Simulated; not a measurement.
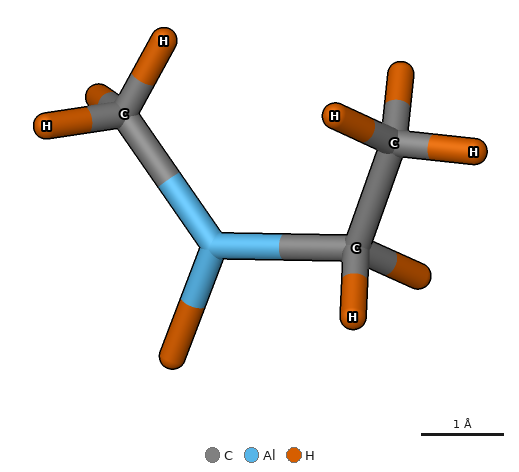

C₃H₉Al, before the relaxation. Style: stick. Shown from a free direction.

The start comes from PBE-D4/def2-SVP.

Computed with an electronic-structure code, RKS PBE0-D4/def2-TZVP.

The input:
```yaml
crystal:
  periodic: [false, false, false]
  atoms:
    - {symbol: C, position_ang: [-1.002869, 1.320008, -0.731051]}
    - {symbol: C, position_ang: [-0.188937, 1.230126, 0.569893]}
    - {symbol: Al, position_ang: [0.750763, -0.471053, 0.944237]}
    - {symbol: C, position_ang: [0.705364, -2.004427, -0.291755]}
    - {symbol: H, position_ang: [-0.369551, 1.151582, -1.628279]}
    - {symbol: H, position_ang: [-1.808828, 0.556120, -0.767860]}
    - {symbol: H, position_ang: [-1.490954, 2.310103, -0.862050]}
    - {symbol: H, position_ang: [0.580462, 2.038671, 0.608542]}
    - {symbol: H, position_ang: [-0.834771, 1.447757, 1.454142]}
    - {symbol: H, position_ang: [1.579274, -0.597653, 2.319640]}
    - {symbol: H, position_ang: [0.210140, -1.776176, -1.258626]}
    - {symbol: H, position_ang: [0.161274, -2.860166, 0.167694]}
    - {symbol: H, position_ang: [1.729031, -2.379592, -0.509728]}
basis:
  gaussian: {orbitals: def2-TZVP}
hamiltonian: {xc: pbe0, dispersion: d4}
relax: {f_tol: 0.005, max_steps: 150}
```

Where does the relaxation end?

The largest moves after the best rigid fit, 0.14 Å, are those of H11 and H13. By element the largest moves are H 0.14 Å, C 0.03 Å, Al 0.02 Å. Near-neighbour distances that change, for instance: C2–H8 1.117 → 1.099 Å, C4–H12 1.113 → 1.096 Å, C1–H5 1.111 → 1.094 Å, C2–Al3 1.979 → 1.962 Å. After 14 accepted moves (15 points after the start) the energy has fallen by 1.07 kcal/mol. Largest force component: 0.49 eV/Å at the start, 0.002 eV/Å at the end. The line search rejected the trial step at point 7 of the run, counted from 0. The forces were under the threshold at step 12 (counted from 0), but the run went on from there.

The structure at the end:

```xyz
13

C    -0.9711    1.3097   -0.7362
C    -0.1901    1.2217    0.5737
Al    0.7354   -0.4685    0.9432
C     0.6776   -1.9886   -0.2843
H    -0.3235    1.1557   -1.6040
H    -1.7543    0.5483   -0.7918
H    -1.4577    2.2813   -0.8668
H     0.5591    2.0241    0.6254
H    -0.8525    1.4255    1.4267
H     1.5650   -0.6016    2.3002
H     0.0951   -1.7954   -1.1884
H     0.2487   -2.8681    0.2090
H     1.6886   -2.2787   -0.5916
```

The end point in the same view:

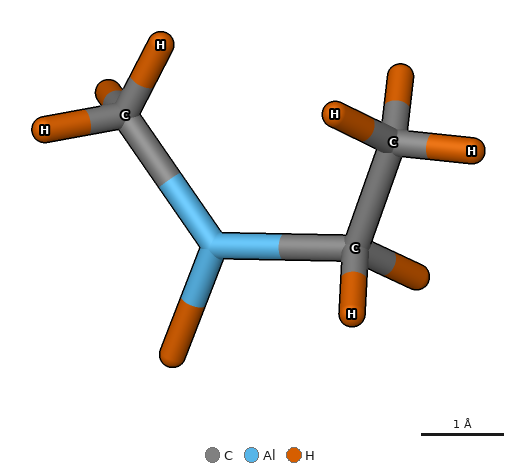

A run of the PBE0-D4/def2-TZVP relaxation behind this (13 atoms in its input) needed 31 s of wall time on 4 threads of Intel Xeon at 2.8 GHz. Launch command: `dft run in.yaml --threads 4 --pin off --events-out ev --progress --plain --max-ram 10444MiB`. The host was shared with other jobs. The program was a development build.
